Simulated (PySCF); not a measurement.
# 1-bromo-2-methylbutane: a tour of settings, part 2 of 2

PySCF 2.14.0. Atoms count from 0.

## (4) Excited states and response: PBE0/def2-SVPD in methanol

The job: settings as JSON, then the geometry in Å.

```
{"job": {"kind": "uv", "xc": "PBE0", "basis": "def2-SVPD", "solvent": "methanol", "nstates": 3, "ntriplets": 5, "tda": false, "scf": {"guess": "atom"}, "grid": 4}, "charge": 0, "multiplicity": 1}
C      1.999110    -0.577664    -0.037716
C      0.760775     0.004933    -0.707858
C     -0.359863     0.350561     0.278189
C     -0.940621    -0.895613     0.946463
C     -1.496199     1.076620    -0.430797
Br    -0.961153     2.836302    -1.087582
H      1.791579    -1.549499     0.402586
H      2.792470    -0.702483    -0.770846
H      2.358919     0.087755     0.744110
H      1.054000     0.915119    -1.236291
H      0.380360    -0.702448    -1.449641
H      0.047025     1.009391     1.054087
H     -0.180066    -1.403492     1.531801
H     -1.756455    -0.627425     1.614811
H     -1.321668    -1.587253     0.197447
H     -2.333372     1.258354     0.242375
H     -1.841841     0.518872    -1.301049
```

With the program's defaults for keys left out, this is: TDDFT PBE0/def2-SVPD, vertical, IEF-PCM methanol (non-equilibrium linear response), core orbitals frozen in the response.

The program printed:

```text
final grid: 346016 points
cycle   1  E = -2770.0355426041  dE =  1.577e+00  |g| = 1.074e+00  |ddm| = 6.899e+00
cycle   2  E = -2769.8887244220  dE =  1.468e-01  |g| = 1.272e+00  |ddm| = 3.762e+00
cycle   3  E = -2770.3417953578  dE = -4.531e-01  |g| = 1.059e-01  |ddm| = 2.098e+00
cycle   4  E = -2770.3440799995  dE = -2.285e-03  |g| = 5.381e-02  |ddm| = 2.855e-01
cycle   5  E = -2770.3447215201  dE = -6.415e-04  |g| = 9.302e-03  |ddm| = 8.354e-02
cycle   6  E = -2770.3447418150  dE = -2.029e-05  |g| = 3.215e-03  |ddm| = 2.760e-02
cycle   7  E = -2770.3447441295  dE = -2.314e-06  |g| = 6.016e-04  |ddm| = 5.936e-03
cycle   8  E = -2770.3447442257  dE = -9.628e-08  |g| = 2.459e-04  |ddm| = 1.525e-03
cycle   9  E = -2770.3447442370  dE = -1.123e-08  |g| = 2.899e-05  |ddm| = 3.772e-04
cycle  10  E = -2770.3447442372  dE = -2.201e-10  |g| = 6.579e-06  |ddm| = 1.013e-04
converged SCF energy = -2770.3447442372

Static polarisability (au): isotropic 115.187, principal 103.864 111.089 130.609

Singlet excitations
state   eV       nm        f      main configurations
  1   6.2887    197.2   0.00248   H->L 0.96
  2   6.3748    194.5   0.00461   H-1->L 0.96
  3   7.5340    164.6   0.08430   H->L+1 0.86, H->L+2 0.09

Triplet excitations (Tamm-Dancoff, eV): 5.6906 5.7548 7.2616 7.3402 7.4326
```

Run time: 49 s. Hardware: 1 thread of Intel Xeon 6975P-C, shared host; peak memory 0.98 GiB.

Key values: HOMO -7.91 eV, LUMO -0.06 eV; lowest singlet 6.29 eV.

## (5) Shielding tensors: BLYP/pcSseg-1

Settings changed since step 4:

```diff
@@ -1,2 +1,2 @@
-{"job": {"kind": "uv", "xc": "PBE0", "basis": "def2-SVPD", "solvent": "methanol", "nstates": 3, "ntriplets": 5, "tda": false, "scf": {"guess": "atom"}, "grid": 4}, "charge": 0, "multiplicity": 1}
+{"job": {"kind": "nmr", "xc": "BLYP", "basis": "pcSseg-1", "pop": true}, "charge": 0, "multiplicity": 1}
 C      1.999110    -0.577664    -0.037716
```

With the program's defaults for keys left out, this is: GIAO BLYP/pcSseg-1 NMR shielding, non-relativistic, gas phase.

The program printed:

```text
coarse grid: 60424 points
cycle   1  E = -2770.8124957407  dE = -9.670e-01  |g| = 1.021e+00  |ddm| = 3.600e+00
cycle   2  E = -2770.6470115138  dE =  1.655e-01  |g| = 1.114e+00  |ddm| = 1.498e+00
cycle   3  E = -2770.8946649663  dE = -2.477e-01  |g| = 3.361e-01  |ddm| = 1.343e+00
cycle   4  E = -2770.9235610469  dE = -2.890e-02  |g| = 9.619e-02  |ddm| = 4.600e-01
cycle   5  E = -2770.9258068158  dE = -2.246e-03  |g| = 3.954e-02  |ddm| = 1.274e-01
cycle   6  E = -2770.9261418839  dE = -3.351e-04  |g| = 4.845e-03  |ddm| = 3.149e-02
cycle   7  E = -2770.9261460757  dE = -4.192e-06  |g| = 2.336e-03  |ddm| = 5.419e-03
final grid: 128208 points
cycle   8  E = -2770.9260837334  dE =  2.183e-06  |g| = 3.886e-03  |ddm| = 5.939e-03
cycle   9  E = -2770.9260760491  dE =  7.684e-06  |g| = 6.821e-03  |ddm| = 8.474e-03
cycle  10  E = -2770.9260873363  dE = -1.129e-05  |g| = 6.047e-04  |ddm| = 5.602e-03
cycle  11  E = -2770.9260874189  dE = -8.261e-08  |g| = 7.942e-05  |ddm| = 6.020e-04
cycle  12  E = -2770.9260874205  dE = -1.589e-09  |g| = 1.161e-05  |ddm| = 9.249e-05
cycle  13  E = -2770.9260874205  dE = -4.002e-11  |g| = 2.239e-06  |ddm| = 1.230e-05
converged SCF energy = -2770.9260874205

GIAO shielding tensors (ppm)
atom      isotropic    diamagn.    paramagn.     s11        s22        s33       span
  0 C      162.496     245.259     -82.763    148.307    160.068    179.115     30.808
  1 C      143.755     247.228    -103.473    126.109    144.797    160.360     34.251
  2 C      129.482     246.166    -116.684    118.039    130.602    139.805     21.766
  3 C      156.926     246.782     -89.856    139.943    150.632    180.204     40.260
  4 C      121.445     245.546    -124.101     80.794    130.742    152.800     72.006
  5 Br    2228.604    3122.371    -893.767   1676.045   2007.638   3002.129   1326.085
  6 H       30.605      30.749      -0.144     25.897     30.011     35.908     10.012
  7 H       30.508      28.322       2.186     25.987     28.015     37.522     11.535
  8 H       31.107      30.309       0.798     27.080     29.255     36.985      9.905
  9 H       29.162      31.238      -2.076     22.340     30.777     34.369     12.029
 10 H       31.170      32.490      -1.320     27.211     30.985     35.313      8.103
 11 H       30.405      32.783      -2.379     26.983     31.150     33.081      6.098
 12 H       30.197      31.363      -1.166     25.052     29.489     36.049     10.997
 13 H       30.837      30.353       0.484     26.543     28.898     37.071     10.528
 14 H       31.412      31.331       0.081     28.367     28.838     37.031      8.665
 15 H       28.174      29.673      -1.498     20.458     29.421     34.643     14.185
 16 H       28.691      30.204      -1.513     22.651     28.946     34.476     11.825
```

Run time: 26 s. Hardware: 1 thread of Intel Xeon 6975P-C, shared host; peak memory 0.78 GiB.

In short: δ C4 56.6, C2 48.6, C1 34.3, C3 21.1, H15 3.63, H16 3.11 ppm.

## (6) NMR shieldings: LC-wPBE/STO-3G

Settings changed since step 5:

```diff
@@ -1,2 +1,2 @@
-{"job": {"kind": "nmr", "xc": "BLYP", "basis": "pcSseg-1", "pop": true}, "charge": 0, "multiplicity": 1}
+{"job": {"kind": "nmr", "xc": "LC-wPBE", "basis": "STO-3G", "pop": false, "scf": {"damp": 0.3}}, "charge": 0, "multiplicity": 1}
 C      1.999110    -0.577664    -0.037716
```

With the program's defaults for keys left out, this is: GIAO LC-wPBE/STO-3G NMR shielding, non-relativistic, gas phase.

The program printed:

```text
damping 0.30 in the first 6 cycles
final grid: 128208 points
cycle   1  E = -2740.2839525366  dE = -2.769e+00  |g| = 3.635e-01  |ddm| = 4.755e+00
cycle   2  E = -2740.3611816877  dE = -7.723e-02  |g| = 1.220e-01  |ddm| = 7.636e-01
cycle   3  E = -2740.3682613065  dE = -7.080e-03  |g| = 4.519e-02  |ddm| = 2.004e-01
cycle   4  E = -2740.3693603372  dE = -1.099e-03  |g| = 1.955e-02  |ddm| = 7.815e-02
cycle   5  E = -2740.3695645022  dE = -2.042e-04  |g| = 8.732e-03  |ddm| = 3.309e-02
cycle   6  E = -2740.3696142534  dE = -4.975e-05  |g| = 2.083e-03  |ddm| = 2.121e-02
cycle   7  E = -2740.3696171290  dE = -2.876e-06  |g| = 5.358e-04  |ddm| = 5.055e-03
cycle   8  E = -2740.3696173406  dE = -2.116e-07  |g| = 3.521e-05  |ddm| = 1.779e-03
cycle   9  E = -2740.3696173414  dE = -7.658e-10  |g| = 1.634e-05  |ddm| = 1.021e-04
converged SCF energy = -2740.3696173414

GIAO shielding tensors (ppm)
atom      isotropic    diamagn.    paramagn.     s11        s22        s33       span
  0 C      219.891     243.944     -24.054    211.342    215.112    233.218     21.876
  1 C      210.337     245.020     -34.684    198.458    208.516    224.035     25.577
  2 C      204.997     244.144     -39.147    197.611    204.254    213.126     15.515
  3 C      217.232     245.783     -28.551    206.345    211.357    233.994     27.649
  4 C      199.580     245.647     -46.067    171.411    205.198    222.130     50.719
  5 Br    2736.543    3096.839    -360.296   2528.426   2598.105   3083.097    554.671
  6 H       32.302      31.557       0.746     26.049     31.192     39.666     13.617
  7 H       32.146      29.565       2.581     26.320     28.418     41.702     15.382
  8 H       32.420      31.080       1.340     26.860     30.277     40.121     13.261
  9 H       31.729      32.369      -0.639     23.053     33.813     38.322     15.269
 10 H       32.395      33.253      -0.858     26.885     30.929     39.371     12.486
 11 H       32.078      33.237      -1.159     27.107     30.795     38.332     11.226
 12 H       32.064      32.286      -0.222     25.345     30.680     40.167     14.822
 13 H       32.365      31.320       1.045     26.229     29.815     41.052     14.822
 14 H       32.569      32.260       0.309     27.898     29.569     40.242     12.344
 15 H       31.427      30.046       1.382     23.138     31.481     39.664     16.526
 16 H       31.622      31.051       0.572     25.148     30.992     38.726     13.578
```

Run time: 7 s. Hardware: 1 thread of Intel Xeon 6975P-C, shared host; peak memory 0.43 GiB.

In short: δ C4 39.9, C2 34.5, C1 29.2, C3 22.3, H15 1.65, H16 1.46 ppm.

## (7) Side by side: NMR shifts

Shifts (ppm) of some atoms, chosen among heavy atoms and hydrogens apart, with basis size and wall time:

```
           run    C4    C2    C1    C3    C0   H15   H16  functions  time
 PBE0/pcSseg-1  53.2  43.3  30.8  19.9  14.4  3.54  3.06        181  25 s
 BLYP/pcSseg-1  56.6  48.6  34.3  21.1  15.6  3.63  3.11        181  26 s
LC-wPBE/STO-3G  39.9  34.5  29.2  22.3  19.6  1.65  1.46         54   7 s
```

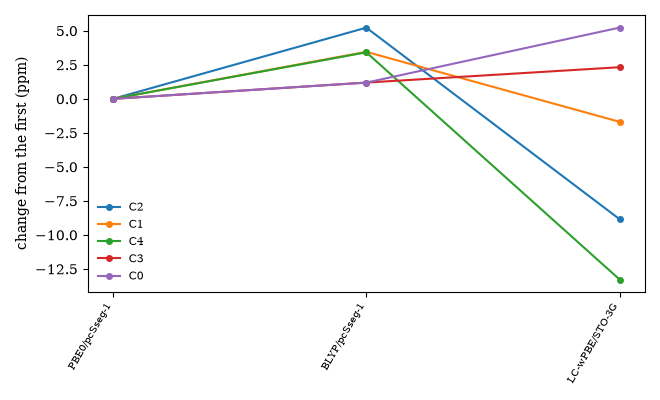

How five of the tabulated atoms move from run to run.

## (8) Side by side: electronic excitations

Excitations and ground-state properties, with basis size and wall time:

```
                       run  lowest singlet (eV)  brightest (eV)      f  gap (eV)  α (Å³)  μ (D)  functions  time
            PBE0/def2-SVPD                 6.16            7.53  0.055      7.70   12.46   2.17        229  33 s
PBE0/def2-SVPD in methanol                 6.29            7.53  0.084      7.85   17.07   2.97        229  49 s
```

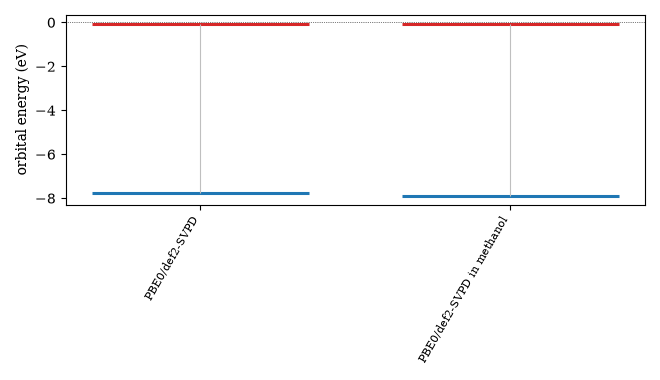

HOMO (blue) and LUMO (red) run by run.

## (9) Results

This closing draws on all 2 parts.

```
                                                                  quantity                                            value
                                    ¹³C shifts against TMS (PBE0/pcSseg-1)                 53.2, 43.3, 30.8, 19.9, 14.4 ppm
    ¹H shifts against TMS (PBE0/pcSseg-1, means over atoms taken as alike)     3.54, 3.06, 2.48, 1.36, 1.03, 0.96, 0.60 ppm
                                   ⁷⁹Br shifts against HBr (PBE0/pcSseg-1)                                          262 ppm
potential on the surface of density 0.002 e/bohr³, 1st and 99th percentile                               -0.75 V and 0.92 V
                                           lowest singlet (PBE0/def2-SVPD)                      6.16 eV (201 nm), f = 0.001
                                  brightest single state of those computed                      state 4, 7.53 eV, f = 0.055
                                                            lowest triplet                                          5.52 eV
                            range of the shift of C2 (minimal bases aside)                                 43.3 to 48.6 ppm
                                               range of the lowest singlet                                  6.16 to 6.29 eV
                                             property runs in this session  5, of which 0 failed and 1 gave unsound results
```

**Reading.** Single values in the summary come from the first sound run of each kind (PBE0/pcSseg-1; PBE0/def2-SVPD), which need not be the best level. C4 stands next to heavy halogen, whose spin-orbit shielding this run leaves out, so the computed shift lies too far downfield, most of all for carbon beside Br or I. At PBE0/pcSseg-1: Shielding is most anisotropic at Br5 (span 1144 ppm, paramagnetic term -762 ppm). The first singlet state (HOMO→LUMO 0.95) lies at 6.16 eV and is weak; of the 6 states computed, the strongest absorption comes from state 4 at 7.53 eV. The lowest triplet lies 0.63 eV below the lowest singlet (triplets in Tamm-Dancoff, singlets in full TDDFT). Leaving out the minimal-basis runs, which are unusable for shieldings: Among the atoms with a shift in every run: In ppm, C2 moves most: its shift spreads over 5.2 ppm, from 43.3 (PBE0/pcSseg-1) to 48.6 (BLYP/pcSseg-1). The lowest singlet runs from 6.16 eV (PBE0/def2-SVPD) to 6.29 eV (PBE0/def2-SVPD in methanol), while the orbital gap spans 7.70 to 7.85 eV. The lowest state need not be the same one in every run. The runs solved for a few states only, so the brightest column depends on that window. Spin-orbit coupling is left out, which matters for shieldings and couplings at and beside the heavy atoms.
